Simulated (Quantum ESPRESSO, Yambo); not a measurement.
# A GW chain in Yambo: AlN (honeycomb monolayer), part 2 of 2

How does a plane-wave GW calculation on AlN (honeycomb monolayer) run from the first input to the gap?

Quantum ESPRESSO 7.5 and Yambo 5.3.0; PBE and many-body steps on it, plane waves. Known limits of the many-body steps: not at the basis limit.

So far. Step 3 (Bands along the symmetry lines): The gap is 2.907 eV, as in the run before at this level. Step 4 (Empty states on the mesh, 9×9×1 mesh, 59 bands): On this mesh the gap is 2.907 eV.

### Step 5. Conversion and set-up

This step: Yambo 5.3.0; conversion and set-up on PBE, plane waves, norm-conserving pseudopotentials.

The states are converted to the many-body program's format and the q mesh is built.

Started as:

```console
$ (cd o/x.save; p2y > p2y.log; mv SAVE ../..); yambo > setup.log
```

The log of the run:

```text
 Yambo, version 5.3.0

 [02] CORE Variables Setup
 =========================

  [02.01] Unit cells
  ==================

  Cell kind             :  HCP
  Atoms in the cell     :  Al  N
  number of Al atoms    :  1
  number of N  atoms    :  1

  List of atomic masses
  Mass of Al    :  26.98200
  Mass of N     :  14.00700

  List of atomic coordinates    : [cc]
  Al1       : -0.35847E-09   3.4119       13.228      order 1
  N1       :   2.95476   1.70593  13.22808  order 2

  Alat factors          :   5.90951   5.11779  26.45617 [a.u.]
  Direct lattice volume :  800.1307 [a.u.]
  Direct lattice vectors:  A[ 1 ]  A[ 2 ]  A[ 3 ]
   A[ 1 ]:   1.0000      0.36925E-10   0.0000      [iru]
    5.9095      0.18897E-09   0.0000      [cc]
   A[ 2 ]: -0.500000  1.000000  0.000000  [iru]
  -2.954757  5.117788  0.000000  [cc]
   A[ 3 ]:  0.000000  0.000000  1.000000  [iru]
    0.00000   0.00000  26.45617  [cc]

  Recip. lattice volume :  0.310012 [a.u.]
  Recip. lattice vectors:  B[ 1 ]  B[ 2 ]  B[ 3 ]
   B[ 1 ]:  1.000000  0.500000  0.000000  [iku]
   1.063232  0.613857 -0.000000  [cc]
   B[ 2 ]: -0.36925E-10   1.0000       0.0000      [iku]
  -0.39259E-10   1.2277       0.0000      [cc]
   B[ 3 ]:  0.000000  0.000000  1.000000  [iku]
   0.000000 -0.000000  0.237494  [cc]

  [02.02] Symmetries
  ==================

  Inversion symmetry    : yes
  Spatial inversion     : no
  Inversion index       :  13
  K-space Time-reversal : yes
  Magnetic symmetries   : no
  Time-reversal derived K-space symmetries:  13  24
  Group table correct   : yes
  Symmetries units      :  [cc]

   [S  1]:   1.0000      0.18122E-26   0.0000     -0.30891E-16   1.0000       0.0000       0.0000       0.0000       1.0000
   [S  2]:  -1.0000     -0.63955E-10   0.0000     -0.36925E-10   1.0000       0.0000       0.0000       0.0000      -1.0000
   [S  3]: -0.500000  0.866025  0.000000 -0.866025 -0.500000  0.000000  0.000000  0.000000  1.000000
[...]
[S  9]: -0.500000 -0.866025  0.000000  0.866025 -0.500000  0.000000  0.000000  0.000000 -1.000000
   [S 10]: -0.500000  0.866025  0.000000 -0.866025 -0.500000  0.000000  0.000000  0.000000 -1.000000
     [... 12 further rows ...]
   [S*23]: -0.500000 -0.866025 -0.000000 -0.866025  0.500000 -0.000000 -0.000000 -0.000000 -1.000000
   [S*24]: -0.500000  0.866025 -0.000000  0.866025  0.500000 -0.000000 -0.000000 -0.000000 -1.000000

  [02.03] Reciprocal space
  ========================

  nG shells         :   3195
  nG charge         :   65915
  nG WFs            :  10383
  nC WFs            :   8298
  G-vecs. in first 80 shells:  [ Number ]
     1    3    5    7    9   11   17   29   41
    53   55   67   69   81   93   95  107  113
   115  127  139  151  163  175  177  189  195
[...]
777   789   801   825   837   849   861   873
  ...
  Shell energy in first 80 shells:  [ mHa ]
[...]
WF components:   8153
  K [ 2]         [rlu]:  0.18128E-27  0.11111       0.0000
         WF components:   8196
  K [ 3]         [rlu]: -0.45921E-26  0.22222       0.0000
         WF components:   8220
[...]
K [ 8]         [rlu]:  0.111111  0.333333  0.000000
[...]
K [ 9]         [rlu]:  0.111111  0.444444  0.000000
[...]
K [10]         [rlu]:  0.222222  0.222222  0.000000
[...]
K [11]         [rlu]:  0.222222  0.333333  0.000000
         WF components:   8269
  K [12]         [rlu]:  0.333333  0.333333  0.000000
         WF components:   8298

  [02.05] Energies & Occupations
  ==============================

  [X] === General ===
  [X] Electronic Temperature                        :  0.000000  0.000000 [eV K]
  [X] Bosonic    Temperature                        :  0.000000  0.000000 [eV K]
  [X] Finite Temperature mode                       : no
  [X] El. density                                   :  0.67472E+23 [cm-3]
  [X] Fermi Level                                   : -3.132239 [eV]

  [X] === Gaps and Widths ===
  [X] Conduction Band Min                           :  2.906627 [eV]
  [X] Valence Band Max                              :  0.000000 [eV]
  [X] Filled Bands                                  :   4
  [X] Empty Bands                                   :    5   59
  [X] Direct Gap                                    :  3.616386 [eV]
  [X] Direct Gap localized at k                     :  1
  [X] Indirect Gap                                  :  2.906627 [eV]
  [X] Indirect Gap between kpts                     :  12   1
  [X] Last valence band width                       :  1.189378 [eV]
  [X] 1st conduction band width                     :  3.104221 [eV]

  E @ K [ 1]:  [eV]
  -13.66315  -2.25884  -0.70976  -0.70976   2.90663   4.98072   5.37641   7.13082
  occ @ K [ 1]
[...]
E @ K [ 2]:  [eV]
[...]
occ @ K [ 2]
[...]
E @ K [ 3]:  [eV]
[...]
occ @ K [ 3]
[...]
E @ K [ 8]:  [eV]
[...]
occ @ K [ 8]
[...]
E @ K [ 9]:  [eV]
[...]
occ @ K [ 9]
[...]
E @ K [10]:  [eV]
[...]
occ @ K [10]
[...]
E @ K [11]:  [eV]
[...]
occ @ K [11]
[...]
E @ K [12]:  [eV]
  -12.09061  -3.83019  -3.60680   0.00000   6.01085   8.07676   8.31384   9.15334
  occ @ K [12]
   2.000000  2.000000  2.000000  2.000000  0.000000  0.000000  0.000000  0.000000

 [03] Transferred momenta grid and indexing
 ==========================================

 IBZ Q-points                                      :  12
 BZ  Q-points                                      :   81

 K/Q-points units:
 rlu = crystal or reduced units; cc = cartesian coordinates; iku = interal k-units

 Q [ 1]         [rlu]:  0.000000  0.000000  0.000000
 Q [ 2]         [rlu]: -0.39633E-17  0.11111       0.0000
 Q [ 3]         [rlu]: -0.79267E-17  0.22222       0.0000
[...]
Q [ 8]         [rlu]:  0.111111  0.333333  0.000000
 Q [ 9]         [rlu]:  0.111111  0.444444  0.000000
 Q [10]         [rlu]:  0.222222  0.222222  0.000000
 Q [11]         [rlu]:  0.222222  0.333333  0.000000
 Q [12]         [rlu]:  0.333333  0.333333  0.000000

  [03.01] X indexes
  =================

   [03.01.01] Sigma indexes
   ========================

 [06] Game Over & Game summary
```

### Step 6. Screening and self-energy, 9×9×1 mesh, 59 bands, screening to 129.3 eV

Now the one-shot GW correction: screening in the RPA, then the self-energy of the levels asked for.

This step: G0W0 on PBE, plane waves, norm-conserving pseudopotentials.

The input, gw1.in:

```
HF_and_locXC
gw0
dyson
ppa
em1d
rim_cut
rim_w
RandQpts= 3000000
RandGvec= 100 RL
CUTGeo= "slab z"
RandGvecW= 9 RL
EXXRLvcs= 72 Ry
VXCRLvcs= 288 Ry
Chimod= "HARTREE"
% BndsRnXp
 1 | 59 |
%
NGsBlkXp= 9.5 Ry
% LongDrXp
 1 | 1 | 0 |
%
% GbndRnge
 1 | 59 |
%
DysSolver= "n"
ExtendOut
PPAPntXp= 27.21138 eV
% QPkrange
 1 | 12 | 2 | 7 |
%
```

Started as:

```console
$ OMP_NUM_THREADS=1 mpirun -n 4 yambo -F gw1.in -J gw1 -C gw1 > gw1.log
```

The log of the run:

```text
 Yambo, version 5.3.0

 [02] CORE Variables Setup
 =========================

  [... cell, symmetries and grids as in the set-up ...]

  [02.05] Energies & Occupations
  ==============================

  [X] === General ===
  [X] Electronic Temperature                        :  0.000000  0.000000 [eV K]
  [X] Bosonic    Temperature                        :  0.000000  0.000000 [eV K]
  [X] Finite Temperature mode                       : no
  [X] El. density                                   :  0.67472E+23 [cm-3]
  [X] Fermi Level                                   : -3.132239 [eV]

  [X] === Gaps and Widths ===
  [X] Conduction Band Min                           :  2.906627 [eV]
  [X] Valence Band Max                              :  0.000000 [eV]
  [X] Filled Bands                                  :   4
  [X] Empty Bands                                   :    5   59
  [X] Direct Gap                                    :  3.616386 [eV]
  [X] Direct Gap localized at k                     :  1
  [X] Indirect Gap                                  :  2.906627 [eV]
  [X] Indirect Gap between kpts                     :  12   1
  [X] Last valence band width                       :  1.189378 [eV]
  [X] 1st conduction band width                     :  3.104221 [eV]

 [03] Transferred momenta grid and indexing
 ==========================================

 IBZ Q-points                                      :  12
 BZ  Q-points                                      :   81

 K/Q-points units:
 rlu = crystal or reduced units; cc = cartesian coordinates; iku = interal k-units

 Q [ 1]         [rlu]:  0.000000  0.000000  0.000000
 Q [ 2]         [rlu]: -0.39633E-17  0.11111       0.0000
 Q [ 3]         [rlu]: -0.79267E-17  0.22222       0.0000
 Q [ 4]         [rlu]: -0.11890E-16  0.33333       0.0000
 Q [ 5]         [rlu]: -0.15853E-16  0.44444       0.0000
 Q [ 6]         [rlu]:  0.111111  0.111111  0.000000
 Q [ 7]         [rlu]:  0.111111  0.222222  0.000000
 Q [ 8]         [rlu]:  0.111111  0.333333  0.000000
 Q [ 9]         [rlu]:  0.111111  0.444444  0.000000
 Q [10]         [rlu]:  0.222222  0.222222  0.000000
 Q [11]         [rlu]:  0.222222  0.333333  0.000000
 Q [12]         [rlu]:  0.333333  0.333333  0.000000

 [04] Coloumb potential Random Integration (RIM)
 ===============================================

 Performing RIM of v_slab

  [04.01] RIM initialization
  ==========================

  * Diagonal components only detected *

  8 x (sBL volume)        :  0.030618 [a.u.]
  sBZ random points       :  3000000
  Points outside the sBZ  :  24000829
  RL volume               :  0.310012 [a.u.]
  Integrated volume       :  0.310001 [a.u.]

  [04.02] RIM integrals
  =====================

  Gamma point sphere radius             :  0.032030 [a.u.]
  Points outside the sphere             :  2398884
  [Int_sBZ(q=0) 1/q^2]*(Vol_sBZ)^(-1/3) =:  7.268503
                                 should be <:  7.795600

  Summary of Coulomb integrals for non-metallic bands |Q|[au] RIM/Bare

  Q [1] 0.100000E-4 0.932385 * Q [2] 0.136413 0.908479
  Q [6] 0.236274 0.992068 * Q [3] 0.272826 1.001785
  Q [7] 0.360914 1.009944 * Q [4] 0.409238 1.010216
  Q [10] 0.472548 1.009378 * Q [8] 0.491843 1.008948
  Q [5] 0.545651 1.007789 * Q [11] 0.594609 1.006847
  Q [9] 0.625122 1.006271 * Q [12] 0.708822 1.005013
  Non-periodic chartesian directions : none
  Optical renormalization            :  26.45617 [au]
  Polarizability dimension           : length

 [05] Coloumb potential CutOffslab
 =================================

 Cut directionsZ
 Slab Cutoff:Z
 Symmetry test passed : yes

 [06] Dipoles
 ============

  [06.01] Setup: observables and procedures
  =========================================

 [07] Dynamic Dielectric Matrix (PPA)
 ====================================

 [WR./gw1//ndb.pp]---------------------------------------------------------------
  Brillouin Zone Q/K grids (IBZ/BZ)                :   12   81   12   81
  RL vectors                                       :  10391 [WF]
  Coulomb cutoff potential                         : slab z
  Electronic Temperature                           :  0.000000 [K]
  Bosonic    Temperature                           :  0.000000 [K]
  PPA    diel. fun.  energies                      : Perdew, Burke & Ernzerhof(X)+Perdew, Burke & Ernzerhof(C)
  wavefunctions                                    : Perdew, Burke & Ernzerhof(X)+Perdew, Burke & Ernzerhof(C)
  Global Gauge                                     : length
  X matrix size                                    :   405
  X band range                                     :    1   59
  X e/h energy range                               : -1.000000 -1.000000 [eV]
  X Time ordering                                  : R
  X Hxc Kernel                                     : HARTREE
  X Drude frequency                                :  0.000000  0.000000
  X poles                                          :  100.0000 [o/o]
  RL vectors in the sum                            :  10391
  [r,Vnl] included                                 : yes
  Field direction                                  :  0.707107E-5  0.707107E-5   0.00000
  BZ energy Double Grid                            : no
  BZ energy DbGd points                            : 0
  BZ Q point size factor                           : -1.000000
  X Optical Averaged directions                    : none

 [08] Local Exchange-Correlation + Non-Local Fock
 ================================================

 [VXC] Plane waves :   65915
 [EXS] Plane waves :   8177

 QP @ state[ 1 ] K range:   1  12
 QP @ state[ 1 ] b range:   2   7

 [xc] Functional : Perdew, Burke & Ernzerhof(X)+Perdew, Burke & Ernzerhof(C)
 [xc] LIBXC used to calculate xc functional
  PP Number of Atomic Species                      :  2
  NLCC RL compoments                               :   65915
  PP Number of Atomic Species                      :  2
  NLCC RL compoments                               :   65915

 [xc] E_xc :  -3.385864 [Ha]
      E_xc :  -6.771727 [Ry]

  Local XC kind (lXC) : Perdew, Burke & Ernzerhof(X)+Perdew, Burke & Ernzerhof(C)
  Non-Local XC kind (nlXC) : Hartree-Fock

  Corrections @ K [1] :  [eV]
 <2|nlXC|2> = -16.41853  0.12958E-16 <2|lXC|2> = -11.72828 -0.67066E-29
 <3|nlXC|3> = -21.16101 -0.15484E-16 <3|lXC|3> = -16.86486  0.37763E-15
 <4|nlXC|4> = -21.16101 -0.10773E-16 <4|lXC|4> = -16.86486 -0.18882E-15
 <5|nlXC|5> = -3.616256  0.10249E-18 <5|lXC|5> = -6.790254 -0.66162E-25
 <6|nlXC|6> = -2.004008 -0.17834E-18 <6|lXC|6> = -4.025654  0.59005E-17
 <7|nlXC|7> = -0.684998  0.22602E-18 <7|lXC|7> = -1.573261 -0.59005E-17

  Corrections @ K [2] :  [eV]
 <2|nlXC|2> = -16.50548 -0.11524E-17 <2|lXC|2> = -11.88174 -0.47204E-16
 <3|nlXC|3> = -20.44842  0.88367E-17 <3|lXC|3> = -16.02139 -0.13814E-29
 <4|nlXC|4> = -21.09403  0.10720E-16 <4|lXC|4> = -16.74661  0.75527E-15
 <5|nlXC|5> = -3.727973 -0.25374E-18 <5|lXC|5> = -6.841320 -0.22210E-25
[...]
Corrections @ K [3] :  [eV]
[...]
Corrections @ K [4] :  [eV]
[...]
Corrections @ K [5] :  [eV]
[...]
[... 6 further k-points ...]
  Corrections @ K [12] :  [eV]
[...]
<3|nlXC|3> = -19.21519  0.17852E-17 <3|lXC|3> = -13.87706  0.17691E-30
 <4|nlXC|4> = -19.02778 -0.46117E-17 <4|lXC|4> = -15.13173 -0.18882E-15
 <5|nlXC|5> = -2.617813  0.59360E-18 <5|lXC|5> = -6.808316 -0.70806E-16
 <6|nlXC|6> = -4.390838 -0.64342E-18 <6|lXC|6> = -9.320334 -0.47204E-16
 <7|nlXC|7> = -2.093684 -0.78330E-19 <7|lXC|7> = -5.987005 -0.60917E-28

  [08.01] Hartree-Fock occupations report
  =======================================

  [Hartree-Fock] === General ===
  [Hartree-Fock] Electronic Temperature             :  0.000000  0.000000 [eV K]
  [Hartree-Fock] Bosonic    Temperature             :  0.000000  0.000000 [eV K]
  [Hartree-Fock] Finite Temperature mode            : no
  [Hartree-Fock] El. density                        :  0.67472E+23 [cm-3]
  [Hartree-Fock] Fermi Level                        : -3.132239 [eV]

  [Hartree-Fock] === Gaps and Widths ===
  [Hartree-Fock] Conduction Band Min                :  6.080625 [eV]
  [Hartree-Fock] Valence Band Max                   : -3.896046 [eV]
  [Hartree-Fock] Filled Bands                       :   4
  [Hartree-Fock] Empty Bands                        :    5   59
  [Hartree-Fock] Direct Gap                         :  11.08654 [eV]
  [Hartree-Fock] Direct Gap localized at k          :  1
  [Hartree-Fock] Indirect Gap                       :  9.976671 [eV]
  [Hartree-Fock] Indirect Gap between kpts          :  12   1
  [Hartree-Fock] Last valence band width            :  1.608600 [eV]
  [Hartree-Fock] 1st conduction band width          :  4.120726 [eV]

 [09] Dyson equation: Newton solver
 ==================================

  [09.01] RIM-W interpolation
  ===========================

  [WARNING] RIM-W works only for 2D semiconductors with slab cutoff
  Found compatible q grid: 2D
  q_min[ 1 ]:  0.11111      0.34123E-11   0.0000     [rlu]
   0.111111  0.055556  0.000000 [iku]
  q_min[ 2 ]:  0.39633E-17  0.11111       0.0000     [rlu]
  -0.41027E-11  0.11111       0.0000     [iku]
  G-vectors :   9
  G-vectors loaded:   61
  Number of interpolated frequencies:  2

  Evaluating coefficients q = 0
  Evaluating coefficients q = 0

  [09.02] RIM-W integrals
  =======================

  8 x (sBL volume)        :  0.030618 [a.u.]
  sBZ random points       :  3000000
  Points outside the sBZ  :  24000829
  RL volume               :  0.310012 [a.u.]
  Integrated volume       :  0.310001 [a.u.]

  [09.03] RIM integrals
  =====================

  Comparison between head Wc = W - v averages: < Wc > [au] RIM-W/RIM

   < -Wc [Q = 1] > 0.972899E-2 0.560813E-5 * < -Wc [Q = 2] > 0.002891 0.002804
   < -Wc [Q = 3] > 0.649458E-3 0.640420E-3 * < -Wc [Q = 4] > 0.233010E-3 0.230637E-3
   < -Wc [Q = 5] > 0.106675E-3 0.105885E-3 * < -Wc [Q = 6] > 0.913628E-3 0.899693E-3
   < -Wc [Q = 7] > 0.325115E-3 0.321778E-3 * < -Wc [Q = 8] > 0.143430E-3 0.142404E-3
   < -Wc [Q = 9] > 0.734894E-4 0.730939E-4 * < -Wc [Q = 10] > 0.161333E-3 0.160286E-3
   < -Wc [Q = 11] > 0.863474E-4 0.859773E-4 * < -Wc [Q = 12] > 0.529819E-4 0.528511E-4

  Comparison between head Wc = W - v averages: < Wc > [au] RIM-W/RIM

   < -Wc [G = 1,G`=0] > 0.972899E-2 0.560813E-5 * < -Wc [G = 2,G`=0] >-0.853821E-3  0.00000
   < -Wc [G = 3,G`=0] >-0.853821E-3  0.00000 * < -Wc [G = 4,G`=0] > 0.488714E-4  0.00000
   < -Wc [G = 5,G`=0] > 0.488714E-4  0.00000 * < -Wc [G = 6,G`=0] >-0.259297E-4  0.00000
   < -Wc [G = 7,G`=0] >-0.259297E-4  0.00000 * < -Wc [G = 8,G`=0] > 0.312244E-6  0.00000
   < -Wc [G = 9,G`=0] > 0.312244E-6  0.00000

 [10] G0W0 (W PPA)
 =================

 [  GW  ] Bands range     :    1   59
 [GW/PPA] G damping       :  0.100000 [eV]

 QP @ state[ 1 ] K range:   1  12
 QP @ state[ 1 ] b range:   2   7

  Sc/G bands                                       :    1   59
  Sc/G damping                                     :  0.100000 ev
  Sc bands terminator                              : no
  Sx RL components                                 :   8177

  QP @ state[ 1 ] K range                          :   1  12
  QP @ state[ 1 ] b range                          :   2   7
  GF energies kind                                 : Perdew, Burke & Ernzerhof(X)+Perdew, Burke & Ernzerhof(C)
  GF WF`s kind                                     : Perdew, Burke & Ernzerhof(X)+Perdew, Burke & Ernzerhof(C)
  Xs energies kind                                 : Perdew, Burke & Ernzerhof(X)+Perdew, Burke & Ernzerhof(C)
  Xs WF`s kind                                     : Perdew, Burke & Ernzerhof(X)+Perdew, Burke & Ernzerhof(C)

 [14] Game Over & Game summary
```

Numbers from this step:

| Item | Value |
| --- | --- |
| G0W0 gap on the mesh | 5.043 eV |
| starting gap on the mesh | 2.907 eV |
| k of the valence top | 0.3333, 0.3333, 0 |
| k of the conduction bottom | 0, 0, 0 |
| least direct G0W0 gap on the computed points | 5.647 eV |
| Z at the valence top | 0.7900 |
| Z at the conduction bottom | 0.8660 |

The gap on the mesh goes from 2.91 eV to 5.04 eV, a correction of +2.14 eV.

Limits: finite bands, cutoff and mesh. v1 is the top filled band, c1 the lowest empty one. Levels before and after the correction, in eV, zero at the valence-band top of each column:

|  | conduction bottom | valence top |
| --- | --- | --- |
| Kohn-Sham | 2.91 | 0.00 |
| G0W0 | 5.04 | 0.00 |

|  | level | energy (eV) |
| --- | --- | --- |
| Kohn-Sham | Γ v3 | -2.259 |
| Kohn-Sham | Γ v2-v1 | -0.710 |
| Kohn-Sham | Γ c1 | 2.907 |
| Kohn-Sham | Γ c2 | 4.981 |
| Kohn-Sham | Γ c3 | 5.376 |
| Kohn-Sham | (0.333 0.333 0) v3 | -3.830 |
| Kohn-Sham | (0.333 0.333 0) v2 | -3.607 |
| Kohn-Sham | (0.333 0.333 0) v1 | 0.000 |
| Kohn-Sham | (0.333 0.333 0) c1 | 6.011 |
| Kohn-Sham | (0.333 0.333 0) c2 | 8.077 |
| Kohn-Sham | (0.333 0.333 0) c3 | 8.314 |
| G0W0 | Γ v3 | -2.934 |
| G0W0 | Γ v2-v1 | -0.604 |
| G0W0 | Γ c1 | 5.043 |
| G0W0 | Γ c2 | 6.862 |
| G0W0 | Γ c3 | 6.640 |
| G0W0 | (0.333 0.333 0) v3 | -4.301 |
| G0W0 | (0.333 0.333 0) v2 | -4.123 |
| G0W0 | (0.333 0.333 0) v1 | 0.000 |
| G0W0 | (0.333 0.333 0) c1 | 8.243 |
| G0W0 | (0.333 0.333 0) c2 | 10.807 |
| G0W0 | (0.333 0.333 0) c3 | 10.596 |

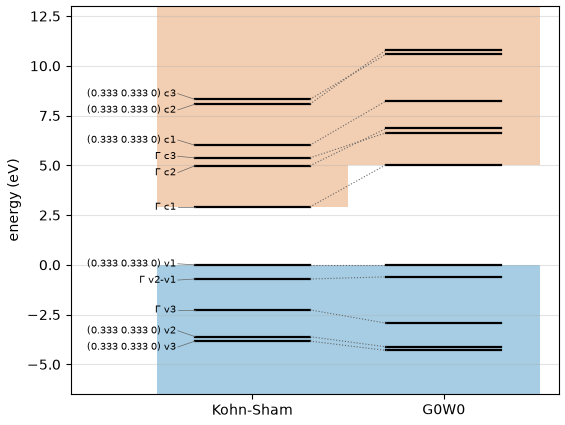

Levels before and after the correction. Shaded: valence and conduction bands.

### Step 7. Where the time went

Times are wall times on the hardware named with each run, good to a factor of about two.

```csv
step,time,memory (GiB)
ground state,8.1 s,0.33
bands along the symmetry lines,4.6 s,0.27
empty states on the mesh,11 s,0.4
```

### Step 8. Summary of results

| Quantity | Value |
| --- | --- |
| PBE gap | 2.91 eV, indirect |
| G0W0 gap on the mesh | 5.04 eV |
| GW settings | 9×9×1 mesh, 59 bands, screening to 129.3 eV, Godby-Needs plasmon pole |
| known limits | not at the basis limit |

**Reading.** G0W0 moves the gap on the mesh from 2.91 eV to 5.04 eV (+2.14 eV), with Z of 0.79 and 0.87 at the edges. The dearest step here is «screening and self-energy». Bands and cutoff are finite, so the gap is not at the basis limit. The miss can reach some tenths of an eV and take either sign; the mesh is an error of its own.

[Paths, hosts, dates, memory and timing lines, banners, echoed tables and standing remarks are left out of the program output.]

[Logs are printed without paths, hosts, clocks, repeated set-up lines and the standing remarks that a program may print on its own settings, such as how far it seeks lower states.]

[Runs of the session that timed out or met a known fault of the program may be left out.]

[Hosts, paths, dates, database ids (printed as entryN), source tags and the programs' standing remarks are cut or masked in the printed files.]
